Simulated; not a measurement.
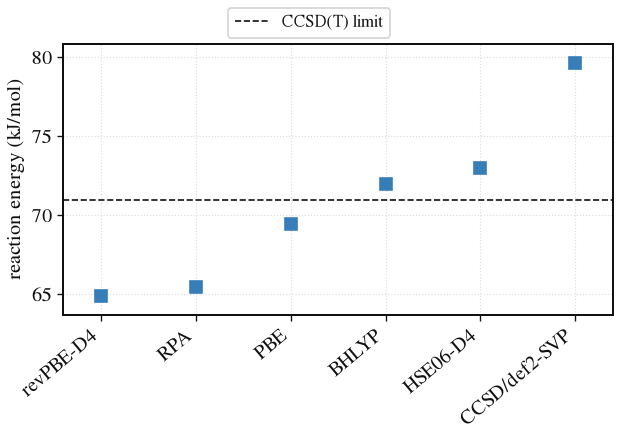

Electronic reaction energy of Al₂H₂SF₂ ([F][Al]([F])[S][AlH2]) + CH₆BN (CBN) → CH₇AlBN (CB[NH][AlH2]) + AlHSF₂ ([F][Al]([F])[SH]) (SMILES in brackets) at several levels (functionals in def2-TZVPP unless a basis is named), isolated molecules at PBE0-D4 triple-zeta geometries, minima by their frequencies, no zero-point or thermal terms. The line is frozen-core CCSD(T) at the basis limit (MP2 extrapolated from triple and quadruple zeta, plus CCSD(T) less MP2 in a smaller set). RPA holds a correlation term that converges slowly with the basis, so part of the distance to the limit is basis error. No dispersion term is added to PBE and BHLYP. The distance of CCSD/def2-SVP to the limit includes basis error.

What do zero-point energy and temperature add?

Answer. Zero-point change −11.3 kJ/mol; at 298.15 K and 1 bar the CCSD(T) limit plus thermal terms gives an enthalpy of reaction of 60.3 and a free energy of 56.3 kJ/mol (harmonic PBE0-D4 modes, ideal gas).

What range do the values span, the line included?

Answer. From 64.9 kJ/mol (revPBE-D4) to 79.6 kJ/mol (CCSD/def2-SVP).

Known limits of this run: one conformer of each flexible molecule.
